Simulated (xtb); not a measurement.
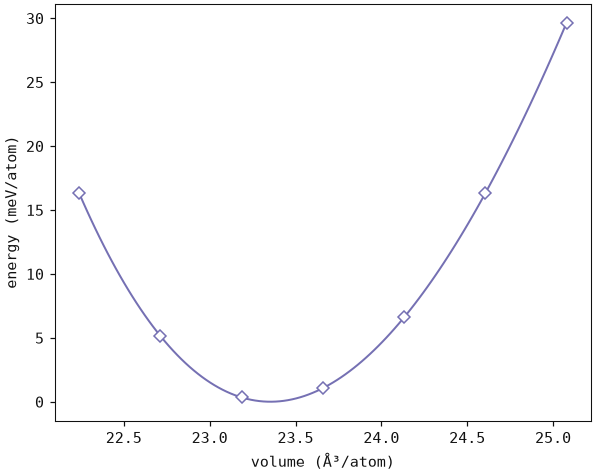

The plot gives the computed energy against volume for TaTe, space group Pm-3m (No. 221) (cell built by us, not taken from a database).

Cell as given: a = 3.617 Å, b = 3.617 Å, c = 3.617 Å, α = 90.00°, β = 90.00°, γ = 90.00°; 2 atoms.

Calculation (xtb 6.7.1): interatomic potential or force field; energies at scaled volumes of the given cell, shape and fractions fixed, counted from the fit's minimum, third-order Birch-Murnaghan fit.

method GFN-FF; potentials GFN FF.

How stiff is the solid, and where is its volume at rest?

A third-order Birch–Murnaghan fit gives V0 = 23.35 Å³/atom, B0 = 87.9 GPa and B′ = 5.9.

Caveats: periodic GFN-FF energy per atom depends on the supercell; state breaks the symmetry of the cell.

Timing: the xtb run behind this needed 0.35 s on one thread of Arm Neoverse N1. Launch command: `xtb POSCAR --gfnff --grad`. The host was shared with other jobs, which can slow a run.
